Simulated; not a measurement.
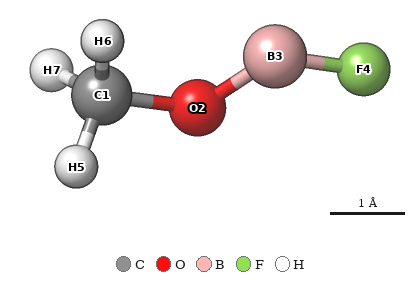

Figure 1. The starting structure (ball-and-stick view, seen at a tilt; atoms are numbered from 1 in the order of the input). Bond lengths as drawn: B–F 1.33 Å, B–O 1.35 Å, C–H 1.10 Å and C–O 1.43 Å.

## Molecular dynamics of CH₃BFO (part 1 of 2)

System: CH₃BFO, multiplicity 2, SMILES CO[B]F.
Method: UKS PBE-D4/6-31G*.

It belongs to a series of runs on one base structure; here: dynamics from the start. Figures and captions count atoms from 1; the log counts them from 0 in places.

### The input
```yaml
crystal:
  periodic: [false, false, false]
  atoms:
    - { symbol: C, position_ang: [-0.7043, 0.321927, 0.437373] }
    - { symbol: O, position_ang: [0.064525, -0.556665, -0.393497] }
    - { symbol: B, position_ang: [1.372521, -0.31137, -0.633105] }
    - { symbol: F, position_ang: [2.073013, -1.140693, -1.404683] }
    - { symbol: H, position_ang: [-1.104235, -0.258245, 1.285263] }
    - { symbol: H, position_ang: [-0.094487, 1.159155, 0.817785] }
    - { symbol: H, position_ang: [-1.545738, 0.717892, -0.154836] }
magnetization:
  spin_polarized: true
  initial_magnetization: 1
basis:
  gaussian: { orbitals: "6-31G*" }
hamiltonian:
  xc: pbe
  dispersion: d4
md:
  timestep: 0.5
  n_steps: 150
  ensemble: nve_milne
  temperature: 500.0
  initial_velocities: maxwell_boltzmann
  seed: 230227
  masses: [{ species: H, mass: 10.0 }]
```

Hardware: 1 thread of Arm Neoverse V2, 24 GiB of memory available, shared host.

Command:
```bash
dft run input.yaml --threads 1 --pin off --max-ram 2048MiB --backend cpu --events-out ev --progress --plain --runs-dir out
```

### Log
```
Engine: dft, aarch64-unknown-linux-gnu
Functional definition: PBE
  parameter kappa = 0.804
  parameter beta = 0.06672455060314922
  exchange = pbe_x(kappa = kappa, mu = beta*pi^2/3)
  correlation = pbe_c(beta = beta)
703 factors; their error is unknown
mean field evaluation 1: about -6514.3690 eV, gradient 3.5e1 eV
mean field evaluation 2: about -6496.6094 eV, gradient 7.5e1 eV
mean field evaluation 4: about -6518.9314 eV, gradient 5.0e0 eV
mean field evaluation 8: about -6519.0152 eV, gradient 1.4e-1 eV
mean field evaluation 16: about -6518.9670 eV, gradient 3.0e-5 eV
mean field -6518.96701912 eV, -239.5676192380 hartree, gradient 3.0e-5 eV, S^2 0.752349; 0 other end points of the search recorded, 0 dependent functions left out
the calculation of the forces begins
reference -6518.96703904 eV, -239.5676199701 hartree; 16, 15 occupied and 50, 51 virtual orbitals, 703 factors
md step     0: t =     0.00 fs  T =   500.0 K  F+E_penalty+E_count = -6519.05360260 eV  E_kin = 0.323150 eV  conserved = -6518.73045260 eV  (28 SCF iters)
these checks for a lower state are left out or cut short: starts, cluster_reference, orbital_swaps, neighbouring_geometries, increment
703 factors; their error is unknown
mean field -6518.96601771 eV, -239.5675824371 hartree, gradient 1.2e-5 eV, S^2 0.752344; 0 other end points of the search recorded, 0 dependent functions left out
the calculation of the forces begins
reference -6518.96603766 eV, -239.5675831700 hartree; 16, 15 occupied and 50, 51 virtual orbitals, 703 factors
md step     1: t =     0.50 fs  T =   498.4 K  F+E_penalty+E_count = -6519.05258014 eV  E_kin = 0.322131 eV  conserved = -6518.73044939 eV  (31 SCF iters)
[... from here on the SCF iterations and repeated set-up lines of each step are left out, up to the last step ...]
md step     2: t =     1.00 fs  T =   494.1 K  F+E_penalty+E_count = -6519.04975993 eV  E_kin = 0.319307 eV  conserved = -6518.73045273 eV  (31 SCF iters)
md step     3: t =     1.50 fs  T =   487.1 K  F+E_penalty+E_count = -6519.04524345 eV  E_kin = 0.314790 eV  conserved = -6518.73045359 eV  (31 SCF iters)
md step     4: t =     2.00 fs  T =   477.7 K  F+E_penalty+E_count = -6519.03918134 eV  E_kin = 0.308729 eV  conserved = -6518.73045279 eV  (32 SCF iters)
md step     5: t =     2.50 fs  T =   466.2 K  F+E_penalty+E_count = -6519.03176612 eV  E_kin = 0.301313 eV  conserved = -6518.73045265 eV  (26 SCF iters)
md step     6: t =     3.00 fs  T =   453.0 K  F+E_penalty+E_count = -6519.02322275 eV  E_kin = 0.292769 eV  conserved = -6518.73045347 eV  (26 SCF iters)
md step     7: t =     3.50 fs  T =   438.4 K  F+E_penalty+E_count = -6519.01379934 eV  E_kin = 0.283347 eV  conserved = -6518.73045283 eV  (25 SCF iters)
md step     8: t =     4.00 fs  T =   422.9 K  F+E_penalty+E_count = -6519.00375748 eV  E_kin = 0.273305 eV  conserved = -6518.73045272 eV  (26 SCF iters)
md step     9: t =     4.50 fs  T =   406.8 K  F+E_penalty+E_count = -6518.99336292 eV  E_kin = 0.262910 eV  conserved = -6518.73045341 eV  (26 SCF iters)
md step    10: t =     5.00 fs  T =   390.6 K  F+E_penalty+E_count = -6518.98287644 eV  E_kin = 0.252424 eV  conserved = -6518.73045291 eV  (25 SCF iters)
md step    11: t =     5.50 fs  T =   374.6 K  F+E_penalty+E_count = -6518.97254610 eV  E_kin = 0.242093 eV  conserved = -6518.73045284 eV  (26 SCF iters)
md step    12: t =     6.00 fs  T =   359.2 K  F+E_penalty+E_count = -6518.96260002 eV  E_kin = 0.232147 eV  conserved = -6518.73045333 eV  (26 SCF iters)
md step    13: t =     6.50 fs  T =   344.7 K  F+E_penalty+E_count = -6518.95324013 eV  E_kin = 0.222787 eV  conserved = -6518.73045298 eV  (26 SCF iters)
md step    14: t =     7.00 fs  T =   331.4 K  F+E_penalty+E_count = -6518.94463805 eV  E_kin = 0.214185 eV  conserved = -6518.73045295 eV  (26 SCF iters)
md step    15: t =     7.50 fs  T =   319.5 K  F+E_penalty+E_count = -6518.93693123 eV  E_kin = 0.206478 eV  conserved = -6518.73045318 eV  (25 SCF iters)
md step    16: t =     8.00 fs  T =   309.1 K  F+E_penalty+E_count = -6518.93022057 eV  E_kin = 0.199767 eV  conserved = -6518.73045308 eV  (25 SCF iters)
md step    17: t =     8.50 fs  T =   300.4 K  F+E_penalty+E_count = -6518.92456988 eV  E_kin = 0.194117 eV  conserved = -6518.73045308 eV  (25 SCF iters)
md step    18: t =     9.00 fs  T =   293.3 K  F+E_penalty+E_count = -6518.92000582 eV  E_kin = 0.189553 eV  conserved = -6518.73045297 eV  (25 SCF iters)
md step    19: t =     9.50 fs  T =   287.9 K  F+E_penalty+E_count = -6518.91651903 eV  E_kin = 0.186066 eV  conserved = -6518.73045307 eV  (25 SCF iters)
md step    20: t =    10.00 fs  T =   284.1 K  F+E_penalty+E_count = -6518.91406640 eV  E_kin = 0.183613 eV  conserved = -6518.73045310 eV  (30 SCF iters)
md step    21: t =    10.50 fs  T =   281.8 K  F+E_penalty+E_count = -6518.91257397 eV  E_kin = 0.182121 eV  conserved = -6518.73045259 eV  (26 SCF iters)
md step    22: t =    11.00 fs  T =   280.8 K  F+E_penalty+E_count = -6518.91194116 eV  E_kin = 0.181488 eV  conserved = -6518.73045287 eV  (26 SCF iters)
md step    23: t =    11.50 fs  T =   281.0 K  F+E_penalty+E_count = -6518.91204433 eV  E_kin = 0.181591 eV  conserved = -6518.73045294 eV  (26 SCF iters)
md step    24: t =    12.00 fs  T =   282.1 K  F+E_penalty+E_count = -6518.91274238 eV  E_kin = 0.182290 eV  conserved = -6518.73045242 eV  (32 SCF iters)
md step    25: t =    12.50 fs  T =   283.8 K  F+E_penalty+E_count = -6518.91388163 eV  E_kin = 0.183429 eV  conserved = -6518.73045286 eV  (32 SCF iters)
md step    26: t =    13.00 fs  T =   286.0 K  F+E_penalty+E_count = -6518.91530190 eV  E_kin = 0.184849 eV  conserved = -6518.73045300 eV  (32 SCF iters)
md step    27: t =    13.50 fs  T =   288.4 K  F+E_penalty+E_count = -6518.91684205 eV  E_kin = 0.186390 eV  conserved = -6518.73045232 eV  (32 SCF iters)
md step    28: t =    14.00 fs  T =   290.7 K  F+E_penalty+E_count = -6518.91834593 eV  E_kin = 0.187893 eV  conserved = -6518.73045289 eV  (32 SCF iters)
md step    29: t =    14.50 fs  T =   292.8 K  F+E_penalty+E_count = -6518.91966847 eV  E_kin = 0.189215 eV  conserved = -6518.73045300 eV  (32 SCF iters)
md step    30: t =    15.00 fs  T =   294.3 K  F+E_penalty+E_count = -6518.92068114 eV  E_kin = 0.190229 eV  conserved = -6518.73045221 eV  (32 SCF iters)
md step    31: t =    15.50 fs  T =   295.3 K  F+E_penalty+E_count = -6518.92127716 eV  E_kin = 0.190824 eV  conserved = -6518.73045292 eV  (32 SCF iters)
md step    32: t =    16.00 fs  T =   295.4 K  F+E_penalty+E_count = -6518.92137594 eV  E_kin = 0.190923 eV  conserved = -6518.73045304 eV  (32 SCF iters)
md step    33: t =    16.50 fs  T =   294.7 K  F+E_penalty+E_count = -6518.92092702 eV  E_kin = 0.190475 eV  conserved = -6518.73045223 eV  (32 SCF iters)
md step    34: t =    17.00 fs  T =   293.1 K  F+E_penalty+E_count = -6518.91991248 eV  E_kin = 0.189460 eV  conserved = -6518.73045296 eV  (32 SCF iters)
md step    35: t =    17.50 fs  T =   290.7 K  F+E_penalty+E_count = -6518.91834806 eV  E_kin = 0.187895 eV  conserved = -6518.73045314 eV  (32 SCF iters)
md step    36: t =    18.00 fs  T =   287.5 K  F+E_penalty+E_count = -6518.91628292 eV  E_kin = 0.185831 eV  conserved = -6518.73045238 eV  (32 SCF iters)
md step    37: t =    18.50 fs  T =   283.7 K  F+E_penalty+E_count = -6518.91379794 eV  E_kin = 0.183345 eV  conserved = -6518.73045303 eV  (32 SCF iters)
md step    38: t =    19.00 fs  T =   279.4 K  F+E_penalty+E_count = -6518.91100159 eV  E_kin = 0.180548 eV  conserved = -6518.73045315 eV  (33 SCF iters)
md step    39: t =    19.50 fs  T =   274.8 K  F+E_penalty+E_count = -6518.90802490 eV  E_kin = 0.177572 eV  conserved = -6518.73045254 eV  (33 SCF iters)
md step    40: t =    20.00 fs  T =   270.1 K  F+E_penalty+E_count = -6518.90501449 eV  E_kin = 0.174561 eV  conserved = -6518.73045306 eV  (29 SCF iters)
md step    41: t =    20.50 fs  T =   265.6 K  F+E_penalty+E_count = -6518.90212438 eV  E_kin = 0.171671 eV  conserved = -6518.73045315 eV  (26 SCF iters)
md step    42: t =    21.00 fs  T =   261.6 K  F+E_penalty+E_count = -6518.89950704 eV  E_kin = 0.169054 eV  conserved = -6518.73045275 eV  (26 SCF iters)
md step    43: t =    21.50 fs  T =   258.2 K  F+E_penalty+E_count = -6518.89730412 eV  E_kin = 0.166851 eV  conserved = -6518.73045310 eV  (26 SCF iters)
md step    44: t =    22.00 fs  T =   255.6 K  F+E_penalty+E_count = -6518.89563726 eV  E_kin = 0.165184 eV  conserved = -6518.73045318 eV  (24 SCF iters)
md step    45: t =    22.50 fs  T =   254.0 K  F+E_penalty+E_count = -6518.89459973 eV  E_kin = 0.164147 eV  conserved = -6518.73045293 eV  (25 SCF iters)
md step    46: t =    23.00 fs  T =   253.4 K  F+E_penalty+E_count = -6518.89424987 eV  E_kin = 0.163797 eV  conserved = -6518.73045308 eV  (32 SCF iters)
md step    47: t =    23.50 fs  T =   254.0 K  F+E_penalty+E_count = -6518.89460593 eV  E_kin = 0.164153 eV  conserved = -6518.73045331 eV  (32 SCF iters)
md step    48: t =    24.00 fs  T =   255.6 K  F+E_penalty+E_count = -6518.89564300 eV  E_kin = 0.165190 eV  conserved = -6518.73045335 eV  (32 SCF iters)
md step    49: t =    24.50 fs  T =   258.1 K  F+E_penalty+E_count = -6518.89729422 eV  E_kin = 0.166841 eV  conserved = -6518.73045336 eV  (32 SCF iters)
md step    50: t =    25.00 fs  T =   261.5 K  F+E_penalty+E_count = -6518.89945273 eV  E_kin = 0.168999 eV  conserved = -6518.73045327 eV  (32 SCF iters)
md step    51: t =    25.50 fs  T =   265.4 K  F+E_penalty+E_count = -6518.90197775 eV  E_kin = 0.171524 eV  conserved = -6518.73045345 eV  (31 SCF iters)
md step    52: t =    26.00 fs  T =   269.6 K  F+E_penalty+E_count = -6518.90470227 eV  E_kin = 0.174249 eV  conserved = -6518.73045321 eV  (32 SCF iters)
md step    53: t =    26.50 fs  T =   273.9 K  F+E_penalty+E_count = -6518.90744286 eV  E_kin = 0.176990 eV  conserved = -6518.73045313 eV  (32 SCF iters)
md step    54: t =    27.00 fs  T =   277.8 K  F+E_penalty+E_count = -6518.91001097 eV  E_kin = 0.179557 eV  conserved = -6518.73045349 eV  (32 SCF iters)
md step    55: t =    27.50 fs  T =   281.2 K  F+E_penalty+E_count = -6518.91222468 eV  E_kin = 0.181772 eV  conserved = -6518.73045311 eV  (31 SCF iters)
md step    56: t =    28.00 fs  T =   283.9 K  F+E_penalty+E_count = -6518.91392003 eV  E_kin = 0.183467 eV  conserved = -6518.73045304 eV  (31 SCF iters)
md step    57: t =    28.50 fs  T =   285.5 K  F+E_penalty+E_count = -6518.91496158 eV  E_kin = 0.184508 eV  conserved = -6518.73045354 eV  (31 SCF iters)
md step    58: t =    29.00 fs  T =   285.9 K  F+E_penalty+E_count = -6518.91525104 eV  E_kin = 0.184798 eV  conserved = -6518.73045307 eV  (32 SCF iters)
md step    59: t =    29.50 fs  T =   285.1 K  F+E_penalty+E_count = -6518.91473328 eV  E_kin = 0.184280 eV  conserved = -6518.73045301 eV  (32 SCF iters)
md step    60: t =    30.00 fs  T =   283.1 K  F+E_penalty+E_count = -6518.91339961 eV  E_kin = 0.182946 eV  conserved = -6518.73045357 eV  (29 SCF iters)
md step    61: t =    30.50 fs  T =   279.8 K  F+E_penalty+E_count = -6518.91128772 eV  E_kin = 0.180835 eV  conserved = -6518.73045306 eV  (31 SCF iters)
md step    62: t =    31.00 fs  T =   275.5 K  F+E_penalty+E_count = -6518.90847852 eV  E_kin = 0.178026 eV  conserved = -6518.73045301 eV  (32 SCF iters)
md step    63: t =    31.50 fs  T =   270.2 K  F+E_penalty+E_count = -6518.90508986 eV  E_kin = 0.174636 eV  conserved = -6518.73045357 eV  (32 SCF iters)
md step    64: t =    32.00 fs  T =   264.3 K  F+E_penalty+E_count = -6518.90126771 eV  E_kin = 0.170815 eV  conserved = -6518.73045302 eV  (24 SCF iters)
md step    65: t =    32.50 fs  T =   258.0 K  F+E_penalty+E_count = -6518.89717623 eV  E_kin = 0.166723 eV  conserved = -6518.73045292 eV  (24 SCF iters)
md step    66: t =    33.00 fs  T =   251.5 K  F+E_penalty+E_count = -6518.89298602 eV  E_kin = 0.162533 eV  conserved = -6518.73045339 eV  (24 SCF iters)
md step    67: t =    33.50 fs  T =   245.1 K  F+E_penalty+E_count = -6518.88886276 eV  E_kin = 0.158410 eV  conserved = -6518.73045310 eV  (24 SCF iters)
md step    68: t =    34.00 fs  T =   239.1 K  F+E_penalty+E_count = -6518.88495674 eV  E_kin = 0.154504 eV  conserved = -6518.73045290 eV  (24 SCF iters)
md step    69: t =    34.50 fs  T =   233.5 K  F+E_penalty+E_count = -6518.88139504 eV  E_kin = 0.150942 eV  conserved = -6518.73045322 eV  (24 SCF iters)
md step    70: t =    35.00 fs  T =   228.7 K  F+E_penalty+E_count = -6518.87827360 eV  E_kin = 0.147821 eV  conserved = -6518.73045299 eV  (25 SCF iters)
md step    71: t =    35.50 fs  T =   224.7 K  F+E_penalty+E_count = -6518.87565437 eV  E_kin = 0.145201 eV  conserved = -6518.73045298 eV  (25 SCF iters)
md step    72: t =    36.00 fs  T =   221.4 K  F+E_penalty+E_count = -6518.87356387 eV  E_kin = 0.143111 eV  conserved = -6518.73045313 eV  (25 SCF iters)
md step    73: t =    36.50 fs  T =   219.0 K  F+E_penalty+E_count = -6518.87199423 eV  E_kin = 0.141541 eV  conserved = -6518.73045304 eV  (26 SCF iters)
md step    74: t =    37.00 fs  T =   217.3 K  F+E_penalty+E_count = -6518.87090712 eV  E_kin = 0.140454 eV  conserved = -6518.73045305 eV  (25 SCF iters)
md step    75: t =    37.50 fs  T =   216.3 K  F+E_penalty+E_count = -6518.87023864 eV  E_kin = 0.139786 eV  conserved = -6518.73045299 eV  (25 SCF iters)
md step    76: t =    38.00 fs  T =   215.8 K  F+E_penalty+E_count = -6518.86990530 eV  E_kin = 0.139452 eV  conserved = -6518.73045305 eV  (32 SCF iters)
md step    77: t =    38.50 fs  T =   215.6 K  F+E_penalty+E_count = -6518.86981092 eV  E_kin = 0.139358 eV  conserved = -6518.73045308 eV  (32 SCF iters)
md step    78: t =    39.00 fs  T =   215.7 K  F+E_penalty+E_count = -6518.86985307 eV  E_kin = 0.139400 eV  conserved = -6518.73045284 eV  (32 SCF iters)
md step    79: t =    39.50 fs  T =   215.8 K  F+E_penalty+E_count = -6518.86992880 eV  E_kin = 0.139476 eV  conserved = -6518.73045306 eV  (32 SCF iters)
md step    80: t =    40.00 fs  T =   215.8 K  F+E_penalty+E_count = -6518.86994020 eV  E_kin = 0.139487 eV  conserved = -6518.73045308 eV  (32 SCF iters)
md step    81: t =    40.50 fs  T =   215.6 K  F+E_penalty+E_count = -6518.86979844 eV  E_kin = 0.139346 eV  conserved = -6518.73045270 eV  (30 SCF iters)
md step    82: t =    41.00 fs  T =   215.0 K  F+E_penalty+E_count = -6518.86942681 eV  E_kin = 0.138974 eV  conserved = -6518.73045304 eV  (32 SCF iters)
md step    83: t =    41.50 fs  T =   214.0 K  F+E_penalty+E_count = -6518.86876316 eV  E_kin = 0.138310 eV  conserved = -6518.73045314 eV  (31 SCF iters)
md step    84: t =    42.00 fs  T =   212.5 K  F+E_penalty+E_count = -6518.86776108 eV  E_kin = 0.137308 eV  conserved = -6518.73045273 eV  (31 SCF iters)
md step    85: t =    42.50 fs  T =   210.3 K  F+E_penalty+E_count = -6518.86639044 eV  E_kin = 0.135937 eV  conserved = -6518.73045315 eV  (31 SCF iters)
md step    86: t =    43.00 fs  T =   207.6 K  F+E_penalty+E_count = -6518.86463797 eV  E_kin = 0.134185 eV  conserved = -6518.73045321 eV  (32 SCF iters)
md step    87: t =    43.50 fs  T =   204.3 K  F+E_penalty+E_count = -6518.86250666 eV  E_kin = 0.132054 eV  conserved = -6518.73045262 eV  (32 SCF iters)
md step    88: t =    44.00 fs  T =   200.5 K  F+E_penalty+E_count = -6518.86001557 eV  E_kin = 0.129563 eV  conserved = -6518.73045292 eV  (32 SCF iters)
md step    89: t =    44.50 fs  T =   196.1 K  F+E_penalty+E_count = -6518.85719950 eV  E_kin = 0.126747 eV  conserved = -6518.73045297 eV  (31 SCF iters)
md step    90: t =    45.00 fs  T =   191.3 K  F+E_penalty+E_count = -6518.85410755 eV  E_kin = 0.123655 eV  conserved = -6518.73045246 eV  (32 SCF iters)
md step    91: t =    45.50 fs  T =   186.2 K  F+E_penalty+E_count = -6518.85080285 eV  E_kin = 0.120350 eV  conserved = -6518.73045281 eV  (32 SCF iters)
md step    92: t =    46.00 fs  T =   180.9 K  F+E_penalty+E_count = -6518.84736161 eV  E_kin = 0.116909 eV  conserved = -6518.73045286 eV  (32 SCF iters)
md step    93: t =    46.50 fs  T =   175.5 K  F+E_penalty+E_count = -6518.84387121 eV  E_kin = 0.113419 eV  conserved = -6518.73045241 eV  (32 SCF iters)
md step    94: t =    47.00 fs  T =   170.2 K  F+E_penalty+E_count = -6518.84042894 eV  E_kin = 0.109976 eV  conserved = -6518.73045271 eV  (31 SCF iters)
md step    95: t =    47.50 fs  T =   165.1 K  F+E_penalty+E_count = -6518.83713999 eV  E_kin = 0.106687 eV  conserved = -6518.73045273 eV  (32 SCF iters)
md step    96: t =    48.00 fs  T =   160.4 K  F+E_penalty+E_count = -6518.83411446 eV  E_kin = 0.103662 eV  conserved = -6518.73045238 eV  (31 SCF iters)
md step    97: t =    48.50 fs  T =   156.3 K  F+E_penalty+E_count = -6518.83146495 eV  E_kin = 0.101012 eV  conserved = -6518.73045267 eV  (32 SCF iters)
md step    98: t =    49.00 fs  T =   152.9 K  F+E_penalty+E_count = -6518.82930287 eV  E_kin = 0.098850 eV  conserved = -6518.73045275 eV  (26 SCF iters)
md step    99: t =    49.50 fs  T =   150.5 K  F+E_penalty+E_count = -6518.82773474 eV  E_kin = 0.097282 eV  conserved = -6518.73045254 eV  (27 SCF iters)
md step   100: t =    50.00 fs  T =   149.2 K  F+E_penalty+E_count = -6518.82685870 eV  E_kin = 0.096406 eV  conserved = -6518.73045272 eV  (25 SCF iters)
md step   101: t =    50.50 fs  T =   149.0 K  F+E_penalty+E_count = -6518.82675994 eV  E_kin = 0.096307 eV  conserved = -6518.73045273 eV  (30 SCF iters)
md step   102: t =    51.00 fs  T =   150.2 K  F+E_penalty+E_count = -6518.82750687 eV  E_kin = 0.097054 eV  conserved = -6518.73045267 eV  (26 SCF iters)
md step   103: t =    51.50 fs  T =   152.7 K  F+E_penalty+E_count = -6518.82914734 eV  E_kin = 0.098695 eV  conserved = -6518.73045268 eV  (25 SCF iters)
md step   104: t =    52.00 fs  T =   156.7 K  F+E_penalty+E_count = -6518.83170477 eV  E_kin = 0.101252 eV  conserved = -6518.73045268 eV  (26 SCF iters)
md step   105: t =    52.50 fs  T =   162.0 K  F+E_penalty+E_count = -6518.83517519 eV  E_kin = 0.104722 eV  conserved = -6518.73045285 eV  (25 SCF iters)
md step   106: t =    53.00 fs  T =   168.8 K  F+E_penalty+E_count = -6518.83952468 eV  E_kin = 0.109072 eV  conserved = -6518.73045280 eV  (26 SCF iters)
md step   107: t =    53.50 fs  T =   176.8 K  F+E_penalty+E_count = -6518.84468775 eV  E_kin = 0.114235 eV  conserved = -6518.73045279 eV  (26 SCF iters)
md step   108: t =    54.00 fs  T =   185.8 K  F+E_penalty+E_count = -6518.85056695 eV  E_kin = 0.120114 eV  conserved = -6518.73045302 eV  (26 SCF iters)
md step   109: t =    54.50 fs  T =   195.9 K  F+E_penalty+E_count = -6518.85703346 eV  E_kin = 0.126581 eV  conserved = -6518.73045278 eV  (26 SCF iters)
md step   110: t =    55.00 fs  T =   206.5 K  F+E_penalty+E_count = -6518.86392894 eV  E_kin = 0.133476 eV  conserved = -6518.73045276 eV  (26 SCF iters)
md step   111: t =    55.50 fs  T =   217.6 K  F+E_penalty+E_count = -6518.87106936 eV  E_kin = 0.140616 eV  conserved = -6518.73045331 eV  (33 SCF iters)
md step   112: t =    56.00 fs  T =   228.7 K  F+E_penalty+E_count = -6518.87824919 eV  E_kin = 0.147796 eV  conserved = -6518.73045299 eV  (32 SCF iters)
md step   113: t =    56.50 fs  T =   239.5 K  F+E_penalty+E_count = -6518.88524886 eV  E_kin = 0.154796 eV  conserved = -6518.73045298 eV  (32 SCF iters)
md step   114: t =    57.00 fs  T =   249.7 K  F+E_penalty+E_count = -6518.89184183 eV  E_kin = 0.161388 eV  conserved = -6518.73045335 eV  (31 SCF iters)
md step   115: t =    57.50 fs  T =   258.9 K  F+E_penalty+E_count = -6518.89780395 eV  E_kin = 0.167351 eV  conserved = -6518.73045297 eV  (31 SCF iters)
```

Cost: the PBE-D4/6-31G* dynamics run behind this (7 atoms in its input) took 4.7 min of wall time on one thread of Arm Neoverse V2. The machine was shared with other jobs. The program was a development build.
